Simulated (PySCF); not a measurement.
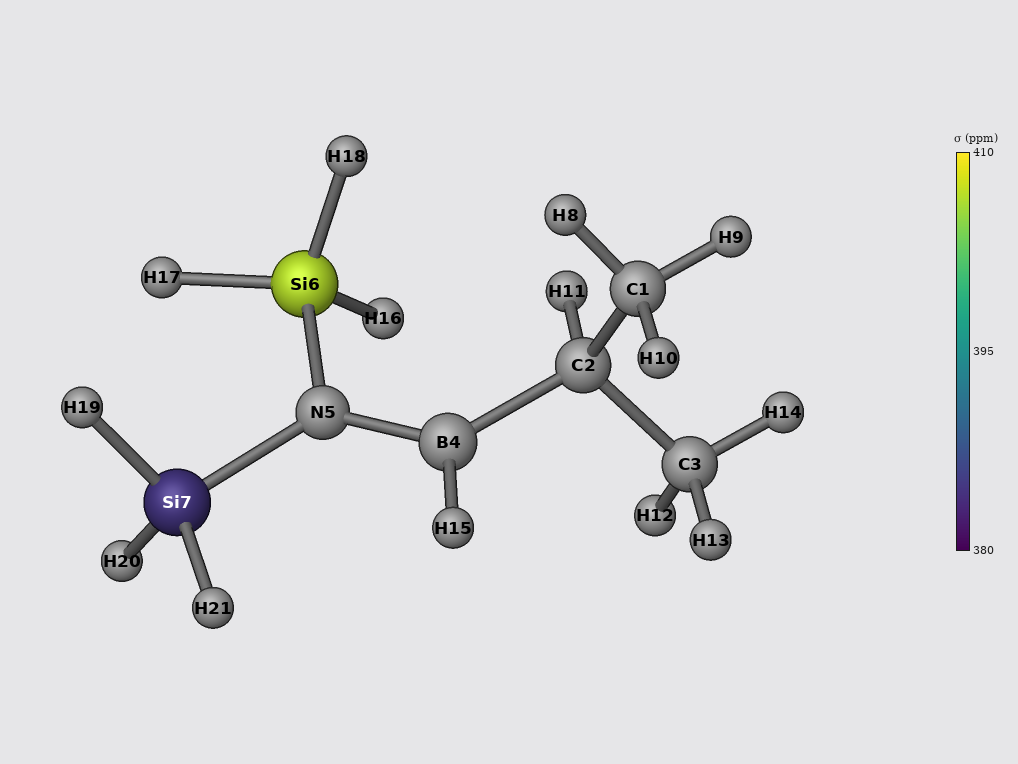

Atoms are coloured by their isotropic NMR shieldings (Si only, the others grey). The geometry was computed by an optimisation with GFN2-xTB. No frequency run is at hand to confirm it as a minimum. Level of theory: GIAO PBE0/pcSseg-1 NMR shielding, non-relativistic, gas phase (PySCF 2.14.0).

Give the isotropic NMR shieldings of the Si atoms atom by atom.

```tsv
atom	σ (ppm)
Si6	406.7
Si7	384.8
```

The geometry is semi-empirical. Around B, Si such bond lengths and angles can be off by a tenth of an ångström or more and by several degrees, and values that hang on the shape move with them.

The PBE0/pcSseg-1 NMR shielding run behind this (21 atoms in its input) took 63 s of wall time on one thread of Arm Neoverse N1, with a peak memory of 0.93 GiB. The host was shared, so the time is rough.
